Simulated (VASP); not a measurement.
# FeGe2 with PBEsol + U: from relaxation to properties, part 8 of 13

What structure does FeGe2 take at this level, and what are its properties? The start is a computed cell from the Materials Project.

VASP 6.6.1, plane waves and PAW; the level of theory is named at each step.

Still holding for the runs below: The magnetic order is the lowest of the few collinear ones that converged above; longer or canted patterns were not tried. The cell is doubled for it, so bands and modes from the zone boundary of the chemical cell fold onto Γ and the labels are those of the larger cell. The k-mesh is coarse for a metal. A U on the itinerant d states of such a compound is hard to justify; it moves the bands at the Fermi level and favours large moments.

So far. Step 8 (Full relaxation (PBEsol + U)): It ends with a largest force of 0.007 eV/Å and a pressure of 0.01 GPa. Step 9 (Second relaxation): It ends with a largest force of 0.003 eV/Å and a pressure of 0.00 GPa. The relaxed cell has a = 6.058, c = 4.967 Å (conventional setting).

## (10) Density, ELF and potential (PBEsol + U)

Level of this step: PBEsol, DFT+U (Fe d 5 eV), spin-polarised from an antiferromagnetic start; plane waves and PAW (Fe, Ge_d) (VASP).

The relaxed cell gets a fresh self-consistent run, on a basis set for its own volume, to fix the density and to check the remaining stress.

Contents of INCAR:

```
SYSTEM = FeGe2
PREC = Accurate
ENCUT = 410
EDIFF = 1E-06
NELM = 100
ISMEAR = 0
SIGMA = 0.05
LREAL = .FALSE.
ALGO = Normal
GGA = PS
NBANDS = 95
ISPIN = 2
MAGMOM = 2.75 -2.75 2.75 -2.75 0 0 0 0 0 0 0 0
LDAU = .TRUE.
LDAUTYPE = 2
LDAUL = 2 -1
LDAUU = 5 0
LDAUJ = 0 0
LDAUPRINT = 1
LASPH = .TRUE.
LMAXMIX = 4
LORBIT = 11
LWAVE = .FALSE.
LCHARG = .TRUE.
ISIF = 2
LELF = .TRUE.
LVHAR = .TRUE.
```

Contents of POSCAR:

```
FeGe2
1.0
    0.0000000000      0.0000000000      4.9670137508
    0.0000000000      6.0584585696      0.0000000000
   -6.0584585696      0.0000000000      0.0000000000
Fe Ge
4 8
Direct
    0.7500000000      0.0000000000      0.0000000000
    0.2500000000      0.5000000000      0.5000000000
    0.2500000000      0.0000000000      0.0000000000
    0.7500000000      0.5000000000      0.5000000000
    0.0000000000      0.1537913001      0.3462086999
    0.5000000000      0.6537913001      0.8462086999
    0.0000000000      0.3462086999      0.8462086999
    0.5000000000      0.8462086999      0.3462086999
    0.5000000000      0.1537913001      0.6537913001
    0.0000000000      0.6537913001      0.1537913001
    0.5000000000      0.3462086999      0.1537913001
    0.0000000000      0.8462086999      0.6537913001
```

Contents of KPOINTS:

```
Automatic mesh
0
Gamma
5 4 4
0 0 0
```

PAW data sets: Fe and Ge_d (PBE family, release 64).

The run is started by

```sh
$ mpirun -np 8 vasp_std
```

Output:

```text
[banner, memory and clock lines left out]
running    8 mpi-ranks, on    1 nodes
 distrk:  each k-point on    8 cores,    1 groups
 distr:  one band on    1 cores,    8 groups

 POSCAR found type information on POSCAR FeGe
 POSCAR found :  2 types and      12 ions
 [... a notice as in an earlier step ...]

 [... a notice as in an earlier step ...]

 LDA part: xc-table for (Slater+PW92), standard interpolation
|                                                                             |
|           W    W    AA    RRRRR   N    N  II  N    N   GGGG   !!!           |
|           W    W   A  A   R    R  NN   N  II  NN   N  G    G  !!!           |
|           W    W  A    A  R    R  N N  N  II  N N  N  G       !!!           |
|           W WW W  AAAAAA  RRRRR   N  N N  II  N  N N  G  GGG   !            |
|           WW  WW  A    A  R   R   N   NN  II  N   NN  G    G                |
|           W    W  A    A  R    R  N    N  II  N    N   GGGG   !!!           |
|                                                                             |
|     The number of bands has been changed from the values supplied in        |
|     The orbitals not found in the WAVECAR file will be initialized with     |
|     random numbers, which is usually adequate. For correlated               |
|     calculations, however, you should redo the groundstate calculation.     |
|     I found NBANDS = 95. Now, NBANDS = 96.                                  |
|                                                                             |

 POSCAR, INCAR and KPOINTS ok, starting setup
 FFT: planning ... GRIDC
 FFT: planning ... GRID_SOFT
 FFT: planning ... GRID
 WAVECAR not read
 entering main loop
       N       E                     dE             d eps       ncg     rms          rms(c)
DAV:   1     0.169337019485E+04    0.16934E+04   -0.47424E+04  8320   0.363E+03
DAV:   2     0.342815711193E+03   -0.13506E+04   -0.12643E+04  6912   0.980E+02
DAV:   3    -0.215654900052E+02   -0.36438E+03   -0.33961E+03  6912   0.264E+02
DAV:   4    -0.621269540724E+02   -0.40561E+02   -0.38852E+02  7784   0.952E+01
DAV:   5    -0.636475027669E+02   -0.15205E+01   -0.15014E+01  7864   0.219E+01    0.273E+01
DAV:   6    -0.708774442307E+02   -0.72299E+01   -0.53012E+01  7808   0.696E+01    0.447E+01
DAV:   7    -0.597572093731E+02    0.11120E+02   -0.25901E+01  7648   0.517E+01    0.913E+00
DAV:   8    -0.603856299563E+02   -0.62842E+00   -0.34016E+00  8592   0.814E+00    0.583E+00
DAV:   9    -0.605266489330E+02   -0.14102E+00   -0.56091E-01  9040   0.597E+00    0.235E+00
DAV:  10    -0.606117356413E+02   -0.85087E-01   -0.18826E-01  8400   0.232E+00    0.132E+00
DAV:  11    -0.606906048821E+02   -0.78869E-01   -0.84852E-02  8432   0.145E+00    0.701E-01
DAV:  12    -0.607315511838E+02   -0.40946E-01   -0.35503E-02  8384   0.693E-01    0.461E-01
DAV:  13    -0.607451258054E+02   -0.13575E-01   -0.18218E-02  8048   0.507E-01    0.303E-01
DAV:  14    -0.607489093968E+02   -0.37836E-02   -0.91048E-03  8408   0.401E-01    0.131E-01
DAV:  15    -0.607492127233E+02   -0.30333E-03   -0.26092E-03  7656   0.218E-01    0.902E-02
DAV:  16    -0.607492544325E+02   -0.41709E-04   -0.10949E-04  8176   0.461E-02    0.519E-02
DAV:  17    -0.607492823479E+02   -0.27915E-04   -0.75273E-05  7064   0.423E-02    0.230E-02
DAV:  18    -0.607492890941E+02   -0.67461E-05   -0.27930E-05  6176   0.241E-02    0.127E-02
DAV:  19    -0.607492907460E+02   -0.16519E-05   -0.23537E-06  6192   0.716E-03    0.653E-03
DAV:  20    -0.607492914948E+02   -0.74883E-06   -0.43670E-07  4000   0.359E-03
   1 F= -.60749291E+02 E0= -.60746526E+02  d E =-.553181E-02  mag=     0.0000
```

Wall time 62 s (8 MPI ranks of Intel Xeon 6975P-C (Granite Rapids), shared host); peak memory 1.4 GiB; 6.9 min of CPU time.

Parts of OUTCAR (step 10):

```text
   k-points           NKPTS =     18   k-points in BZ     NKDIM =     18   number of bands    NBANDS=     96

   ENCUT  =  410.0 eV  30.13 Ry    5.49 a.u.   8.20 10.00 10.00*2*pi/ulx,y,z

   NELECT =     144.0000    total number of electrons

atom =   1  type =  1  l = 2

 onsite density matrix

spin component  1

  0.9233  0.0000  0.0000  0.0000 -0.0000
  0.0000  0.9327 -0.0000 -0.0000 -0.0000
  0.0000 -0.0000  0.9267 -0.0000  0.0000
  0.0000 -0.0000 -0.0000  0.9327  0.0000
 -0.0000 -0.0000  0.0000  0.0000  0.9112

spin component  2

  0.1456 -0.0000 -0.0000  0.0000  0.0000
 -0.0000  0.1533  0.0000  0.0000  0.0000
 -0.0000  0.0000  0.5889 -0.0000 -0.0000
  0.0000  0.0000 -0.0000  0.1533  0.0000
  0.0000  0.0000 -0.0000  0.0000  0.7126

 occupancies and eigenvectors

  o =  0.1456  v =  0.0000  0.0000  0.0000  0.0000  0.0000  1.0000  0.0000  0.0000  0.0000  0.0000      0.0000  0.0000  0.0000  0.0000  0.0000  0.0000  0.0000  0.0000  0.0000  0.0000
  o =  0.1533  v =  0.0000  0.0000  0.0000  0.0000  0.0000  0.0000  0.0043 -0.0000  1.0000 -0.0000      0.0000  0.0000  0.0000  0.0000  0.0000  0.0000  0.0000  0.0000  0.0000  0.0000
  o =  0.1533  v =  0.0000  0.0000  0.0000  0.0000  0.0000  0.0000 -1.0000 -0.0000  0.0043  0.0000      0.0000  0.0000  0.0000  0.0000  0.0000  0.0000  0.0000  0.0000  0.0000  0.0000
  o =  0.5889  v =  0.0000  0.0000  0.0000  0.0000  0.0000  0.0000 -0.0000  1.0000  0.0000  0.0000      0.0000  0.0000  0.0000  0.0000  0.0000  0.0000  0.0000  0.0000  0.0000  0.0000
  o =  0.7126  v =  0.0000  0.0000  0.0000  0.0000  0.0000  0.0000 -0.0000 -0.0000 -0.0000  1.0000      0.0000  0.0000  0.0000  0.0000  0.0000  0.0000  0.0000  0.0000  0.0000  0.0000
  o =  0.9112  v =  0.0000 -0.0000 -0.0000  0.0000  1.0000  0.0000  0.0000  0.0000  0.0000  0.0000      0.0000  0.0000  0.0000  0.0000  0.0000  0.0000  0.0000  0.0000  0.0000  0.0000
  o =  0.9233  v =  1.0000  0.0000  0.0000  0.0000  0.0000  0.0000  0.0000  0.0000  0.0000  0.0000      0.0000  0.0000  0.0000  0.0000  0.0000  0.0000  0.0000  0.0000  0.0000  0.0000
  o =  0.9267  v =  0.0000  0.0000  1.0000  0.0000  0.0000  0.0000  0.0000  0.0000  0.0000  0.0000      0.0000  0.0000  0.0000  0.0000  0.0000  0.0000  0.0000  0.0000  0.0000  0.0000
  o =  0.9327  v =  0.0000 -0.0422  0.0000 -0.9991  0.0000  0.0000  0.0000  0.0000  0.0000  0.0000      0.0000  0.0000  0.0000  0.0000  0.0000  0.0000  0.0000  0.0000  0.0000  0.0000
  o =  0.9327  v =  0.0000 -0.9991  0.0000  0.0422 -0.0000  0.0000  0.0000  0.0000  0.0000  0.0000      0.0000  0.0000  0.0000  0.0000  0.0000  0.0000  0.0000  0.0000  0.0000  0.0000

atom =   2  type =  1  l = 2

 onsite density matrix

spin component  1

  0.1456 -0.0000  0.0000  0.0000  0.0000
 -0.0000  0.1533  0.0000  0.0000  0.0000
  0.0000  0.0000  0.5889 -0.0000  0.0000
  0.0000  0.0000 -0.0000  0.1533 -0.0000
  0.0000  0.0000  0.0000 -0.0000  0.7126

spin component  2

  0.9233  0.0000 -0.0000  0.0000  0.0000
  0.0000  0.9327 -0.0000 -0.0000 -0.0000
 -0.0000 -0.0000  0.9267  0.0000 -0.0000
  0.0000 -0.0000  0.0000  0.9327 -0.0000
  0.0000 -0.0000 -0.0000 -0.0000  0.9112

 occupancies and eigenvectors

  o =  0.1456  v =  1.0000  0.0000  0.0000  0.0000  0.0000  0.0000  0.0000  0.0000  0.0000  0.0000      0.0000  0.0000  0.0000  0.0000  0.0000  0.0000  0.0000  0.0000  0.0000  0.0000
  o =  0.1533  v =  0.0000  0.7501 -0.0000 -0.6613  0.0000  0.0000  0.0000  0.0000  0.0000  0.0000      0.0000  0.0000  0.0000  0.0000  0.0000  0.0000  0.0000  0.0000  0.0000  0.0000
  o =  0.1533  v =  0.0000 -0.6613 -0.0000 -0.7501 -0.0000  0.0000  0.0000  0.0000  0.0000  0.0000      0.0000  0.0000  0.0000  0.0000  0.0000  0.0000  0.0000  0.0000  0.0000  0.0000
  o =  0.5889  v =  0.0000 -0.0000 -1.0000  0.0000  0.0000  0.0000  0.0000  0.0000  0.0000  0.0000      0.0000  0.0000  0.0000  0.0000  0.0000  0.0000  0.0000  0.0000  0.0000  0.0000
[...]
o =  0.5889  v =  0.0000  0.0000 -1.0000  0.0000  0.0000  0.0000  0.0000  0.0000  0.0000  0.0000      0.0000  0.0000  0.0000  0.0000  0.0000  0.0000  0.0000  0.0000  0.0000  0.0000
  o =  0.7126  v =  0.0000 -0.0000  0.0000  0.0000  1.0000  0.0000  0.0000  0.0000  0.0000  0.0000      0.0000  0.0000  0.0000  0.0000  0.0000  0.0000  0.0000  0.0000  0.0000  0.0000
  o =  0.9112  v =  0.0000  0.0000  0.0000  0.0000  0.0000  0.0000 -0.0000 -0.0000 -0.0000  1.0000      0.0000  0.0000  0.0000  0.0000  0.0000  0.0000  0.0000  0.0000  0.0000  0.0000
  o =  0.9233  v =  0.0000  0.0000  0.0000  0.0000  0.0000  1.0000  0.0000  0.0000  0.0000  0.0000      0.0000  0.0000  0.0000  0.0000  0.0000  0.0000  0.0000  0.0000  0.0000  0.0000
  o =  0.9267  v =  0.0000  0.0000  0.0000  0.0000  0.0000  0.0000 -0.0000 -1.0000  0.0000 -0.0000      0.0000  0.0000  0.0000  0.0000  0.0000  0.0000  0.0000  0.0000  0.0000  0.0000
  o =  0.9327  v =  0.0000  0.0000  0.0000  0.0000  0.0000  0.0000 -0.0050  0.0000  1.0000  0.0000      0.0000  0.0000  0.0000  0.0000  0.0000  0.0000  0.0000  0.0000  0.0000  0.0000
  o =  0.9327  v =  0.0000  0.0000  0.0000  0.0000  0.0000  0.0000 -1.0000  0.0000 -0.0050 -0.0000      0.0000  0.0000  0.0000  0.0000  0.0000  0.0000  0.0000  0.0000  0.0000  0.0000

 E-fermi :   7.3659

 spin component 1
 k-point     1 :       0.0000    0.0000    0.0000
  band No.  band energies     occupation
    ...
     67       5.0254      1.00000
     68       5.4160      1.00000
     69       5.4715      1.00000
     70       5.6024      1.00000
     71       7.1667      1.00000
     72       7.3895      0.25186
     73       7.5361      0.00000
     74       7.6843      0.00000
     75       7.6843      0.00000
     76       7.7863      0.00000
    ...

 k-point     2 :       0.2000    0.0000    0.0000
  band No.  band energies     occupation
    ...
     67       5.6361      1.00000
     68       5.7498      1.00000
     69       5.8075      1.00000
     70       5.8075      1.00000
     71       5.8331      1.00000
     72       7.5183      0.00001
     73       7.5692      0.00000
     74       7.5692      0.00000
     75       7.8603      0.00000
     76       8.0406      0.00000
    ...

  Total       -0.0336611     -0.0336611      0.0005836      0.0000000      0.0000000     -0.0000000
  in kB       -0.2958147     -0.2958147      0.0051290      0.0000000      0.0000000     -0.0000000
  external PRESSURE =      -0.1955001 kB  Pullay stress =       0.0000000 kB

 POSITION                                       TOTAL-FORCE (eV/Angst)
 -----------------------------------------------------------------------------------
      0.00000      0.00000      3.72526         0.000000     -0.000000     -0.000000
     -3.02923      3.02923      1.24175         0.000000     -0.000000     -0.000000
      0.00000      0.00000      1.24175         0.000000     -0.000000     -0.000000
     -3.02923      3.02923      3.72526         0.000000     -0.000000      0.000000
     -2.09749      0.93174      0.00000        -0.002451     -0.002451     -0.000000
     -5.12672      3.96097      2.48351        -0.002451     -0.002451      0.000000
     -5.12672      2.09749      0.00000        -0.002451      0.002451      0.000000
     -2.09749      5.12672      2.48351        -0.002451      0.002451      0.000000
     -3.96097      0.93174      2.48351         0.002451     -0.002451      0.000000
     -0.93174      3.96097      0.00000         0.002451     -0.002451      0.000000
     -0.93174      2.09749      2.48351         0.002451      0.002451     -0.000000
     -3.96097      5.12672      0.00000         0.002451      0.002451     -0.000000
 -----------------------------------------------------------------------------------
    total drift:                                0.000000     -0.000000      0.000000

  FREE ENERGIE OF THE ION-ELECTRON SYSTEM (eV)
  ---------------------------------------------------
  free  energy   TOTEN  =       -60.7492914948 eV

  energy  without entropy=      -60.7437596831  energy(sigma->0) =      -60.74652559

 magnetization (x)
# of ion       s       p       d       tot
------------------------------------------
    1        0.012   0.008   2.870   2.891
    2       -0.012  -0.008  -2.870  -2.891
    3        0.012   0.008   2.870   2.891
    4       -0.012  -0.008  -2.870  -2.891
    5        0.000   0.000   0.000   0.000
    6        0.000   0.000   0.000   0.000
    7        0.000   0.000   0.000   0.000
    8        0.000   0.000   0.000   0.000
    9        0.000   0.000   0.000   0.000
   10        0.000   0.000   0.000   0.000
   11        0.000   0.000   0.000   0.000
   12        0.000   0.000   0.000   0.000
--------------------------------------------------
tot          0.000   0.000  -0.000  -0.000

[... 4 parts as in an earlier step ...]

[... 11 further parts left out ...]
```

With spin, VASP writes an ELF for each channel.

Numbers from this step:

| Quantity | Value |
| --- | --- |
| SCF cycles | 20 |
| bands | 96 |
| free energy (TOTEN) | -60.7493 eV |
| energy at zero smearing | -60.7465 eV |
| pressure | -0.01955 GPa |

Valence electrons inside each PAW sphere by angular momentum. Sphere charges, by row:

```csv
atom,s (e),p (e),d (e),tot (e)
Fe1,0.409,0.498,6.351,7.257
Fe2,0.409,0.498,6.351,7.257
Fe3,0.409,0.498,6.351,7.257
Fe4,0.409,0.498,6.351,7.257
Ge5,1.192,1.068,10.04,12.3
Ge6,1.192,1.068,10.04,12.3
Ge7,1.192,1.068,10.04,12.3
Ge8,1.192,1.068,10.04,12.3
Ge9,1.192,1.068,10.04,12.3
Ge10,1.192,1.068,10.04,12.3
Ge11,1.192,1.068,10.04,12.3
Ge12,1.192,1.068,10.04,12.3
```

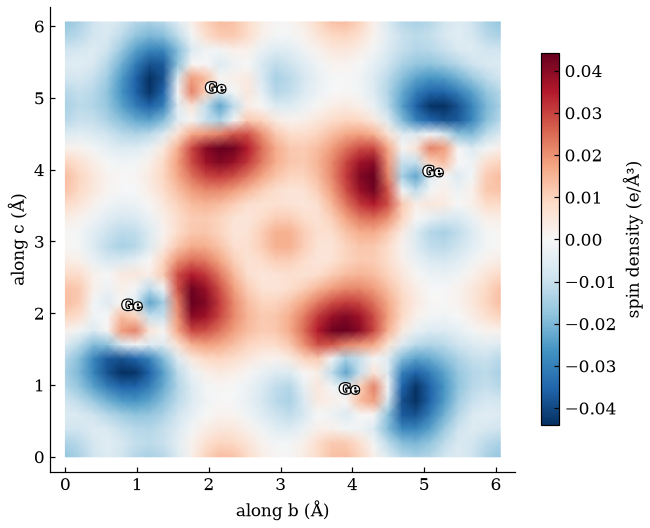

Spin density in the bc plane at fractional x = 0.000, with atoms of Ge within 0.2 Å of it.

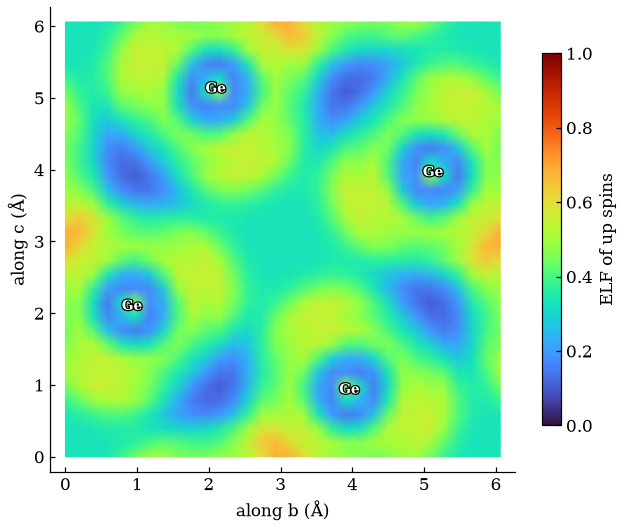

ELF of up spins in the bc plane at fractional x = 0.000, with atoms of Ge within 0.2 Å of it. It is the smooth field of the valence electrons, not physical close to the nuclei.

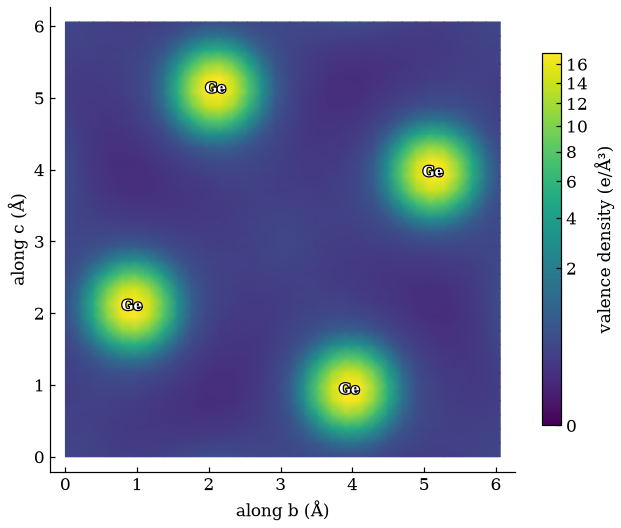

Valence density in the bc plane at fractional x = 0.000, with atoms of Ge within 0.2 Å of it. It is the smooth field of the valence electrons, not physical close to the nuclei. The colour scale is stretched toward low values.

In this run the pressure is -0.02 GPa, small enough to go on.

[end of part 8 of 13]

[Lines on the potential files, build, host, timing and source positions are cut from VASP's logs without a mark.]

[Logs are printed without paths, hosts, clocks, repeated set-up lines and the standing remarks that a program may print on its own settings, such as how far it seeks lower states.]

[Hosts, paths, dates, database ids (printed as entryN), source tags and the programs' standing remarks are cut or masked in the printed files.]

[A measured line is paired with the nearest computed mode of its activity, which favours agreement.]

[In band tables of VASP the shares of atoms and orbitals are scaled to a sum of 1 inside the atoms' spheres.]
